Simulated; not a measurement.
The calculation's input:

```
crystal:
  periodic: [false, false, false]
  atoms:
    - {symbol: C, position_ang: [0.660467, 0.243631, 0.466206]}
    - {symbol: C, position_ang: [1.978244, 0.288862, 0.642469]}
    - {symbol: C, position_ang: [2.977255, 1.106052, -0.092166]}
    - {symbol: F, position_ang: [2.548773, -0.473016, 1.586219]}
    - {symbol: H, position_ang: [0.041192, -0.408532, 1.083834]}
    - {symbol: H, position_ang: [0.187466, 0.859259, -0.298333]}
    - {symbol: H, position_ang: [2.497518, 1.721041, -0.863377]}
    - {symbol: H, position_ang: [3.518095, 1.764466, 0.606266]}
    - {symbol: H, position_ang: [3.726346, 0.453522, -0.568409]}
basis:
  gaussian: {orbitals: def2-TZVPD}
total_charge: 0
hamiltonian: {xc: {name: PBE0}}
output: {forces: true, orbitals: {seedname: orbitals}}
```

Launched as:

```sh
dft run input.yaml --threads 2 --pin off --max-ram 4350MiB --events-out events.jsonl --progress --plain --runs-dir runs
```

Geometry: PBE0-D3(BJ)/def2-SVP.

All numbers below come from an electronic-structure code, isolated molecule in a Gaussian basis; Kohn-Sham density functional theory, functional PBE0.

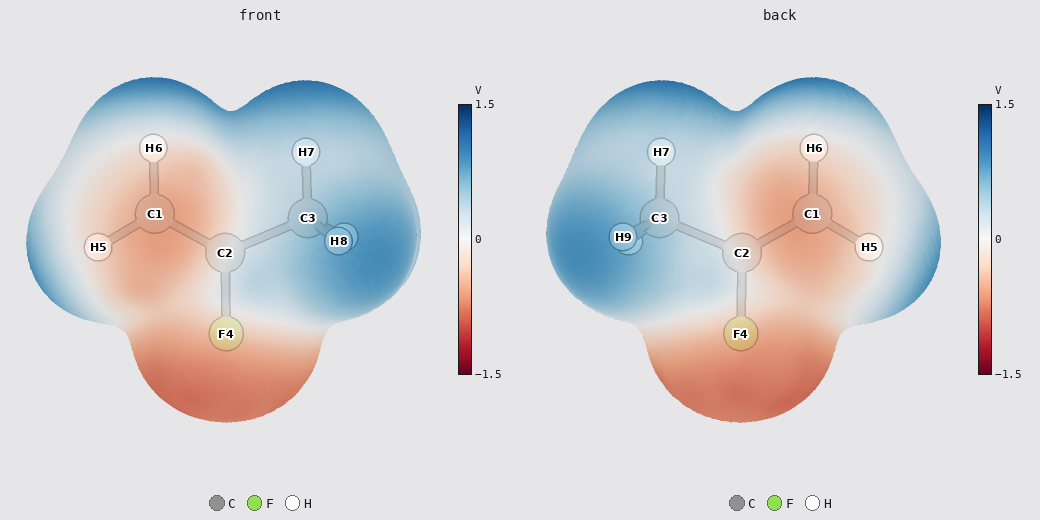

C3H5F (SMILES C=C(C)F). The electrostatic potential painted on the density surface at 0.002 e/bohr³, seen from the front and from behind; red is negative and blue positive.

> Describe the electrostatic potential map.

The most negative region (about −0.8 V) lies over F4, the most positive (about +1.1 V) over H6 and H7.

Run time: the run behind this (9 atoms in its input) took 3.6 s on 2 threads of Arm Neoverse V2. The host was shared, so the time is rough. The program was a development build.
